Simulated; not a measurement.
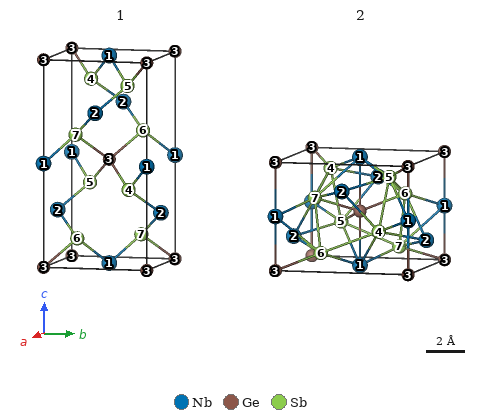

Two geometries of crystalline Nb$_{2}$GeSb$_{4}$ (built on the Al2ZnS4-82 type type), drawn at one scale. One is the start of a relaxation, the other its converged end. The picture is a ball-and-stick view of the conventional cell (2 times the calculation's cell), seen slightly off an axis. Lengths and directions refer to the drawn axes.

These are results of DFT, PBEsol, plane waves, PAW, not measurements. Set-up: plane-wave cutoff 420 eV; k-point mesh 6 × 6 × 6; occupations fermi dirac; smearing width 0.03 eV; no spin polarisation; cell and atoms relaxed; force threshold 0.01 eV/Å; at most 120 steps.

Which geometry has the lower energy?

Structure 2 is the relaxed one. The largest moves relative to the cell, 0.35 Å, are those of Sb4, Sb5, Sb6 and Sb7. Sb7 goes along [−3 −2 1]. Nb and Ge stay in place. The drawn cell changes as follows: a = b 5.741 → 7.381 Å (+28.6 %), c 11.207 → 5.845 Å (−47.8 %); the volume changes by −13.8 %. Some distances before and after: Nb1–Ge3 5.604 → 2.923 Å, Sb4–Sb5 5.605 → 2.995 Å, Nb2–Sb4 4.710 → 3.238 Å, Nb1–Sb4 4.650 → 3.354 Å. New near contacts form, among them: Nb1–Ge3 (5.60 → 2.92 Å), Nb1–Sb4 (4.65 → 3.35 Å), Nb1–Sb5 (4.65 → 3.35 Å), Nb1–Sb6 (4.65 → 3.35 Å). Among the angles between lasting bonds that change: Sb4–Nb2–Sb5 112.5° → 156.0°, Sb4–Nb1–Sb5 107.6° → 144.8°, Sb4–Ge3–Sb5 110.5° → 144.7°. The space group stays I-4 (No. 82). The energy falls by 4.464 eV per cell of the calculation in 23 accepted moves (28 points after the start). The largest force component goes from 3 to 0.0017 eV/Å. The pressure goes from 21.79 to 0.00 GPa. The line search rejected the trial steps at points 13, 15, 24 of the run, counted from 0. At 2 points the geometry stayed and the basis and grid were re-selected for the new cell (energy shift of 0.251 eV per cell of the calculation at most each time).

Time and hardware: the PBEsol relaxation behind this (7 atoms in its input) took 5.2 min of wall time on 4 threads of Arm Neoverse V1, with a peak memory of 0.74 GiB. Launch command: `dft run input.yaml --threads 4 --pin off --max-ram 4608MiB --backend cpu --events-out ev --progress --plain --runs-dir out`. The host was shared, so the time is rough. The program was a development build.
